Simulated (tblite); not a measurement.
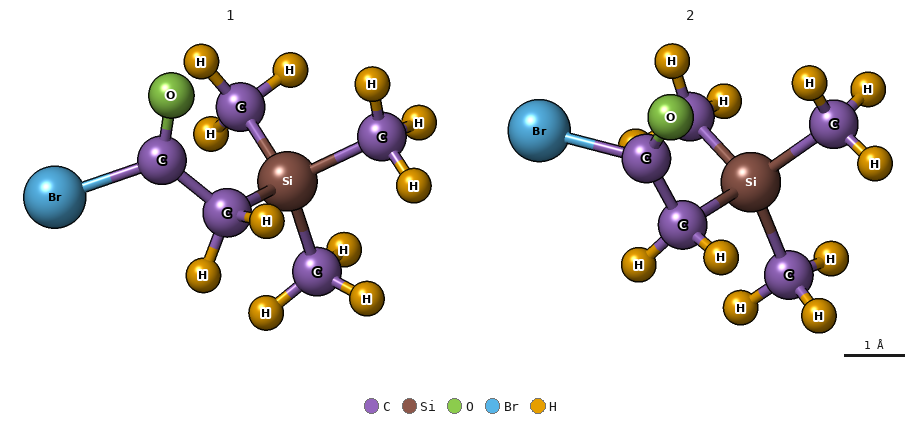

Two geometries of C$_{5}$H$_{11}$BrOSi, drawn at one scale. One is the start of a relaxation, the other its converged end. A ball-and-stick model, seen at a tilt.

Theory: GFN2-xTB geometry optimisation, gas phase (tblite 0.8.0). 

Question: Which one is relaxed?

Answer: Structure 2 is the relaxed one. The largest move after the best rigid fit is that of the Br atom, 1.22 Å. By element the largest moves are Br 1.22 Å, O 0.92 Å, H 0.89 Å, C 0.45 Å, Si 0.11 Å. Near-neighbour distances that change, for instance: C–Si 1.828 → 1.961 Å, Br–C 1.924 → 2.009 Å, C–H 1.138 → 1.085 Å, C–Si 1.849 → 1.901 Å. Among the angles between lasting bonds that change: Si–C–C 117.2° → 108.2°, Si–C–H 104.6° → 112.0°, H–C–H 103.1° → 110.4°. Among other motions, groups turn about C–Si by about 40°, C–Si by about 35°, C–Si by about 20°. Over 181 geometry steps the energy falls by 20.7 kcal/mol.
